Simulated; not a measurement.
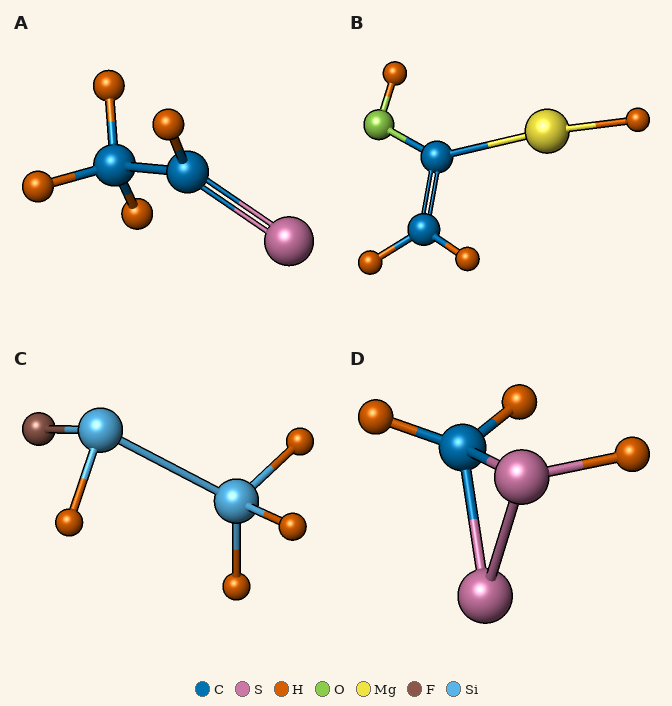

```sh
dft run in.yaml --threads 2 --pin off --events-out ev --progress --plain --max-ram 4352MiB
```

```yaml
crystal:
  periodic: [false, false, false]
  atoms:
    - {symbol: C, position_ang: [-0.570615, 0.344471, -0.099015]}
    - {symbol: C, position_ang: [0.687310, -0.425649, 0.050085]}
    - {symbol: S, position_ang: [1.472652, -0.706253, 1.425220]}
    - {symbol: H, position_ang: [-1.338609, -0.287416, -0.560170]}
    - {symbol: H, position_ang: [-0.412655, 1.180744, -0.789993]}
    - {symbol: H, position_ang: [-0.929613, 0.720596, 0.857669]}
    - {symbol: H, position_ang: [1.091541, -0.826513, -0.883798]}
basis:
  gaussian: {orbitals: def2-TZVPP}
hamiltonian: {xc: {name: wB97M-V}}
```

Which panel shows the molecule in this file?

Answer. A. The file holds C2H4S, `CC=S`.

Time and hardware: 4 timed runs behind this (inputs of 6 to 8 atoms) needed 4.9 to 45 s of wall time each, on 2 threads of various Arm Neoverse and Intel Xeon processors. Among them: wB97M-V/def2-TZVPP, 4.9 s. The hosts were shared, and the program was a development build.
